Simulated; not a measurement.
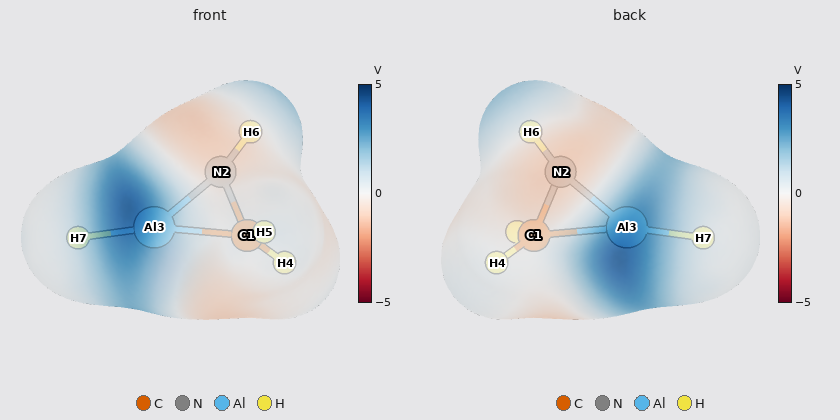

CH4AlN. The electrostatic potential painted on the density surface at 0.004 e/bohr³, seen from the front and from behind; red is negative and blue positive.

All numbers below come from RKS B3LYP/def2-SVP.

```xyz
7

C    -0.5832   -0.0241   -0.6189
N    -0.1257    0.5152    0.7141
Al    1.1048   -0.5755    0.1636
H    -1.4900   -0.6539   -0.5975
H    -0.6536    0.7139   -1.4374
H    -0.6874    1.1787    1.2346
H     2.4964   -1.2222    0.4958
```

### Which sites attract a positive test charge, and which a negative one?

A positive charge is drawn to the negative regions and a negative charge to the positive ones. The most negative region (about −1.1 V) lies over N2, the most positive (about +4.1 V) over Al3. N2 is a likely acceptor of a hydrogen bond.

The B3LYP/def2-SVP relaxation behind this (7 atoms in its input) took 14 s (wall time) on one thread (processor not recorded). The program was a development build.
